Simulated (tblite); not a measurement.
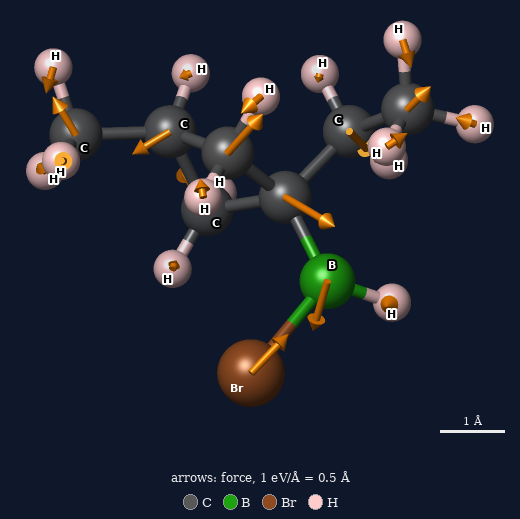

Starting geometry of C$_{7}$H$_{14}$BBr with the computed forces as orange arrows. A ball-and-stick model, seen face on.

Level of theory: GFN2-xTB geometry optimisation, gas phase in tblite. 

Q: What follows when this structure is relaxed?

A: It isn't relaxed: the largest force vector, on a C atom, is 3.29 eV/Å. The final displacements have little in common with the starting forces (cosine between the two patterns 0.19). The atom that moves furthest after the best rigid fit is an H atom (1.32 Å). Largest moves by element: H 1.32 Å, Br 0.95 Å, C 0.40 Å, B 0.34 Å. Near-neighbour distances that change, for instance: B–Br 2.005 → 1.864 Å, C–C 1.490 → 1.570 Å, C–H 1.134 → 1.088 Å, C–C 1.494 → 1.538 Å. Among the angles between lasting bonds that change: C–C–H 108.4° → 116.3°, B–C–C 115.3° → 108.3°, B–C–C 113.8° → 120.0°. Among other motions, torsion angles change about C–C by about 60°, C–C by about 40°. Over 138 geometry steps the energy falls by 121.1 kJ/mol.

Timing: the GFN2-xTB geometry optimisation behind this (23 atoms in its input) took 2.2 s of wall time on one thread of Arm Neoverse N1, with a peak memory of 0.18 GiB. The host was shared with other jobs, which can slow a run.
